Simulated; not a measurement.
The calculation's input:

```
crystal:
  periodic: [false, false, false]
  atoms:
    - {symbol: C, position_ang: [10.311945, 0.179586, 0.818522]}
    - {symbol: C, position_ang: [9.097572, 0.157500, 0.722331]}
    - {symbol: C, position_ang: [7.677279, 0.131581, 0.609606]}
    - {symbol: C, position_ang: [7.025575, 0.825689, -0.433163]}
    - {symbol: C, position_ang: [5.640688, 0.800230, -0.543397]}
    - {symbol: C, position_ang: [4.856746, 0.080356, 0.385979]}
    - {symbol: C, position_ang: [3.438007, 0.054935, 0.273307]}
    - {symbol: C, position_ang: [2.217461, 0.035788, 0.175179]}
    - {symbol: C, position_ang: [0.798673, 0.012505, 0.062731]}
    - {symbol: C, position_ang: [0.151490, -0.988402, -0.695911]}
    - {symbol: C, position_ang: [-1.233525, -1.010924, -0.805003]}
    - {symbol: C, position_ang: [-2.024227, -0.032761, -0.161217]}
    - {symbol: C, position_ang: [-3.443161, -0.056384, -0.272953]}
    - {symbol: C, position_ang: [-4.663454, -0.079435, -0.369128]}
    - {symbol: C, position_ang: [-6.084472, -0.103410, -0.481949]}
    - {symbol: C, position_ang: [-6.733076, 0.592540, -1.525477]}
    - {symbol: C, position_ang: [-8.123152, 0.565977, -1.630994]}
    - {symbol: C, position_ang: [-8.888848, -0.150909, -0.705200]}
    - {symbol: C, position_ang: [-8.255530, -0.844368, 0.331787]}
    - {symbol: C, position_ang: [-6.866108, -0.824580, 0.447000]}
    - {symbol: C, position_ang: [-1.376568, 0.967888, 0.597466]}
    - {symbol: C, position_ang: [0.008406, 0.990684, 0.706805]}
    - {symbol: C, position_ang: [5.509999, -0.614657, 1.428371]}
    - {symbol: C, position_ang: [6.894938, -0.589073, 1.538264]}
    - {symbol: H, position_ang: [11.382565, 0.199920, 0.904140]}
    - {symbol: H, position_ang: [7.624971, 1.384956, -1.155866]}
    - {symbol: H, position_ang: [5.142860, 1.340030, -1.352744]}
    - {symbol: H, position_ang: [0.755407, -1.748433, -1.197957]}
    - {symbol: H, position_ang: [-1.726429, -1.788792, -1.393511]}
    - {symbol: H, position_ang: [-6.130522, 1.151065, -2.246352]}
    - {symbol: H, position_ang: [-8.614035, 1.109130, -2.443875]}
    - {symbol: H, position_ang: [-9.979002, -0.170284, -0.792607]}
    - {symbol: H, position_ang: [-8.850184, -1.406589, 1.057767]}
    - {symbol: H, position_ang: [-6.366571, -1.364814, 1.255269]}
    - {symbol: H, position_ang: [-1.980605, 1.727970, 1.099252]}
    - {symbol: H, position_ang: [0.501214, 1.768799, 1.295100]}
    - {symbol: H, position_ang: [4.910828, -1.174294, 2.150911]}
    - {symbol: H, position_ang: [7.392825, -1.129007, 2.347545]}
basis:
  gaussian: {orbitals: def2-TZVP, fitting: {mean_field: def2-universal-jkfit}, initial_orbitals: start.molden}
hamiltonian: {xc: pbe0, dispersion: d4}
scf: {omitted_lower_state_checks: [starts]}
output: {orbitals: {seedname: orbitals}}
```

Launched as:

```sh
dft run in.yaml --threads 2 --pin off --events-out ev --progress --plain --max-ram 32768MiB --backend cuda --devices 0, --max-vram 18GiB
```

Geometry: r2SCAN-D4/def2-SVP.

All numbers below come from an electronic-structure code, RKS PBE0-D4/def2-TZVP.

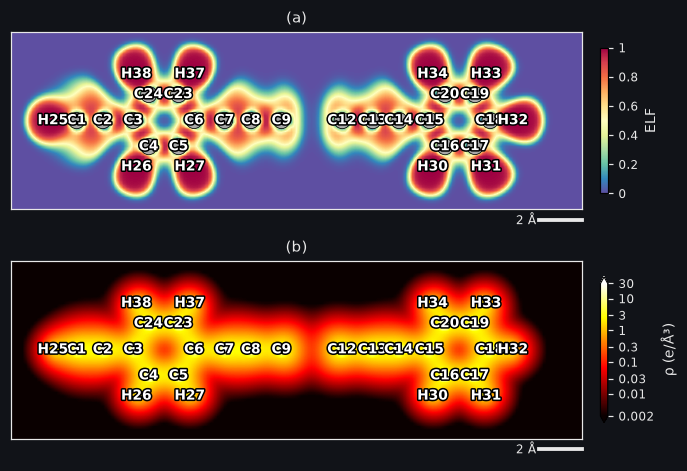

C$_{24}$H$_{14}$ (SMILES C#Cc1ccc(C#Cc2ccc(C#Cc3ccccc3)cc2)cc1). (a) electron localisation function; (b) total electron density on the plane of atoms C7, C6 and C23. Grey discs cover the atomic cores in the ELF map.

Q: Describe what can be read from this map.

A: Atoms in the plane: C and H. C–C (1.22 Å): ρ at the midpoint is about 2.7 e/Å³; the ELF peaks at about 0.85 between the atoms (a short, multiple covalent bond). C–H (1.07 Å): the density is about 2.1 e/Å³ at the midpoint; the ELF climbs to about 1 towards the hydrogen, as it does in any bond to H: an ordinary covalent bond to hydrogen. C–C (1.41 Å): ρ is about 2.1 e/Å³ halfway; the ELF peaks at about 0.95 between the atoms: a covalent bond.

Timing: the PBE0-D4/def2-TZVP single point behind this (38 atoms in its input) needed 6 s on one NVIDIA H100 GPU, with 2 threads of AMD EPYC 7R13. The host and GPU were shared, and the program was a development build.
